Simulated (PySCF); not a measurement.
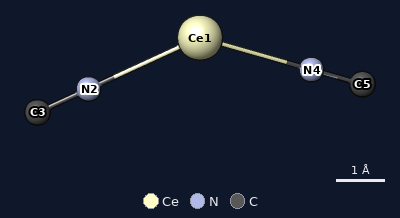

This is the input geometry for a relaxation of CeC$_{2}$N$_{2}$. A ball-and-stick model, seen at a tilt.

These are results of RKS PBE0, Ce lcecp-0-SVP with ECP48, N def2-SVP, C def2-SVP; non-relativistic Hamiltonian with scalar-relativistic core potentials; density fitting in PySCF 2.14.0, not measurements.

The input:
```
mol = gto.M(atom='''
Ce     0.00000     0.00000    -0.34520
N      2.34920    -0.00000     0.70620
C      3.42630    -0.00000     1.18820
N     -2.34920     0.00000     0.70620
C     -3.42630     0.00000     1.18820''',
    basis={'Ce': 'lcecp-0-SVP', 'N': 'def2-SVP', 'C': 'def2-SVP'},
    ecp={'Ce': 'lcecp-0-SVP'},
    charge=0, spin=0)
mf = dft.RKS(mol, xc='PBE0')
mf.grids.atom_grid = (50, 194)  # f atoms: at least (60, 302), unpruned
mf = mf.density_fit()  # Ce AutoAux, N def2-universal-JKFIT, C def2-universal-JKFIT
mf.conv_tol = 1e-08; mf.max_cycle = 55
mf.kernel(dm0)
# quasi-Newton relaxation in Cartesian coordinates to a largest gradient under 0.00045 Eh/bohr, steps kept in the point group
```

Launched with:
```bash
OMP_NUM_THREADS=2 python run.py
```

Question: Where does the relaxation end?

Answer: The largest moves after the best rigid fit, 0.99 Å, are those of C3 and C5. By element the largest moves are C 0.99 Å, Ce 0.58 Å, N 0.58 Å. Some distances before and after: Ce1–C3 3.754 → 2.952 Å, Ce1–N2 2.574 → 2.498 Å. Bond angles that change, for instance: Ce1–N2–C3 180.0° → 100.5°. The energy falls by 4.85 kcal/mol in 49 geometry steps. Largest force component: 1.2 eV/Å at the start, 0.0055 eV/Å at the end. The forces were under the threshold at step 31 (counted from 0), but the run went on from there.

Final geometry:

```xyz
5

Ce    0.0000    0.0000    0.2383
N     2.2691    0.0000    1.2834
C     2.9505    0.0000    0.3193
N    -2.2691    0.0000    1.2834
C    -2.9505    0.0000    0.3193
```

After the run, drawn alike:

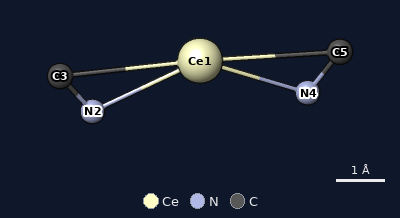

Run time: the PySCF run behind this (5 atoms in its input) needed 95 s (wall time) on 2 threads of AMD EPYC 9R45 (Zen 5). The host was shared with other jobs, which can slow a run.
